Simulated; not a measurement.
## Cr (charge +2.75): atomic calculation

- system: Cr with charge +2.75 in the configuration [Ar] 3d3.25 (3d: 2.5 up, 0.75 down).
- method: non-relativistic Kohn-Sham, r2SCAN, spin-polarised, spherical densities, point nucleus (the in-house radial solver)

**The input**
```
Z 24
configuration [Ar] 3d2.5 3d0.75
relativity non-relativistic
functional r2scan,r2scan
spin polarised
nucleus point
```

Energies in input and log are in hartree, lengths in bohr.

Hardware: 1 CPU thread, shared host.

**Log**
```
1s      1   1.0000        -216.47929224
2s      1   1.0000         -25.79310240
2p      1   3.0000         -22.05903814
3s      1   1.0000          -4.05782001
3p      1   3.0000          -2.99369254
3d      1   2.5000          -1.31368472
1s      2   1.0000        -216.47987857
2s      2   1.0000         -25.75513766
2p      2   3.0000         -22.03039719
3s      2   1.0000          -3.96541925
3p      2   3.0000          -2.90130656
3d      2   0.7500          -1.22241671
Etot -1042.5983094130347
Ekin 1041.7780016576423
Encl -2450.5596099585828
Eh 413.7658573468518
Exc -47.58255845894616
err 1.0675513553073296e-06
it 11
```

**Slater integrals of the outer shells (hartree)**

```
 integral   value
F0(3d,3d)  0.8239
F2(3d,3d)  0.3869
F4(3d,3d)  0.2419
F0(3d,3p)  0.8822
F2(3d,3p)  0.4221
G1(3d,3p)  0.5243
G3(3d,3p)  0.3187
F0(3d,3s)  0.9020
G2(3d,3s)  0.3994
F0(3p,3p)  0.9557
F2(3p,3p)  0.4812
F0(3p,3s)  0.9785
G1(3p,3s)  0.6514
F0(3s,3s)  1.0034
```

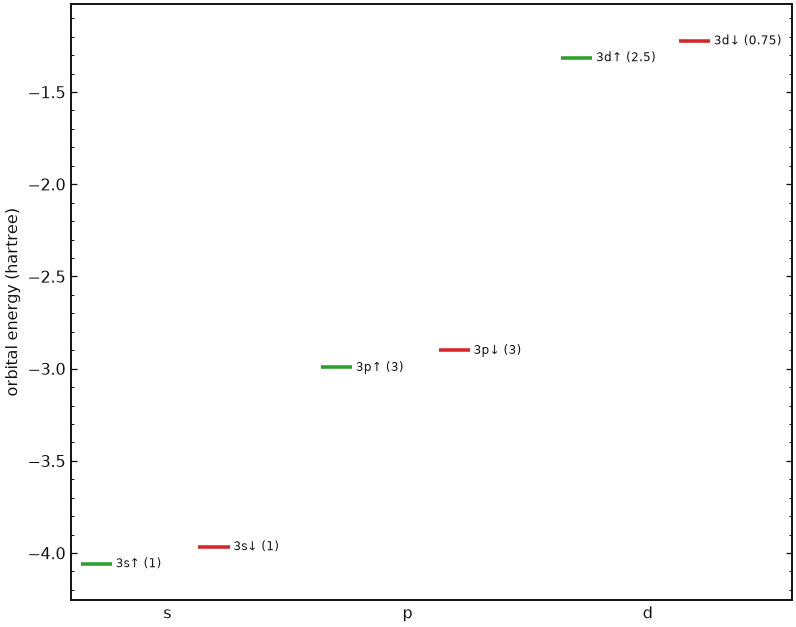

**Figure 1.** The outer levels are drawn (occupations in brackets, up spins at the left of each column and down spins at the right). The highest occupied level is 3d down at −1.22 hartree. The highest 4 occupied levels, from the top down, are 3d down (−1.22 hartree), 3d up (−1.31 hartree), 3p down (−2.90 hartree), 3p up (−2.99 hartree). The largest exchange splitting (down less up) among the shells drawn in both spins is that of 3s, 0.0924 hartree.

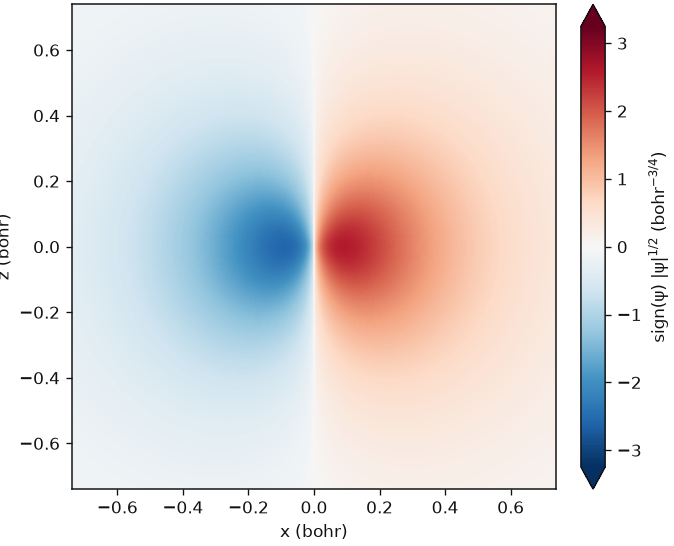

**Figure 2.** The 2p(x) orbital of down spin. In the xz plane through the nucleus, the colour gives the signed square root of ψ. The radial function comes from the spherical calculation and is multiplied by a real spherical harmonic; the overall sign is chosen so that the largest lobe of P(r) is positive. It has the nodal plane yz and no radial node. The maximum of P² lies at 0.199 bohr, ⟨r⟩ = 0.261 bohr, 90 % of the charge lies within 0.427 bohr, and the eigenvalue is −599.5 eV, with 3 electrons in the shell for this spin.

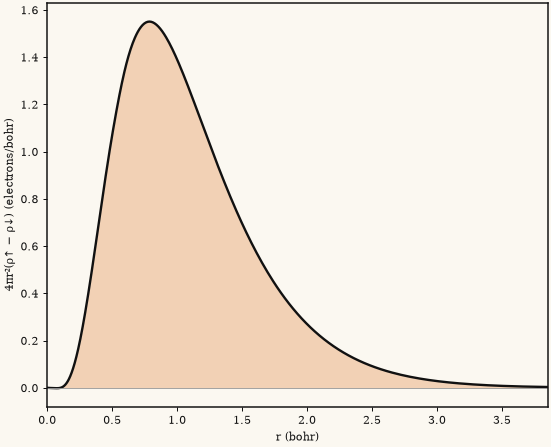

**Figure 3.** The radial spin density. The curve integrates to 1.75 unpaired electrons, held by 3d (+1.75). Its largest value, 1.55 electrons/bohr, lies near r = 0.79 bohr. Regions of the opposite sign are negligible. At the nucleus the spin density is −0.329 bohr⁻³.

**Key numbers**

- outcome: converged
- total energy: −1042.5983 hartree
- kinetic energy: 1041.7780 hartree
- electron–nucleus energy: −2450.5596 hartree
- Hartree energy: 413.765857 hartree
- exchange–correlation energy: −47.582558 hartree
- radius at density 0.001 e/bohr³: 2.84 bohr
- SCF iterations: 11

The run behind this needed 0.09 s of wall time on one thread (processor not recorded).
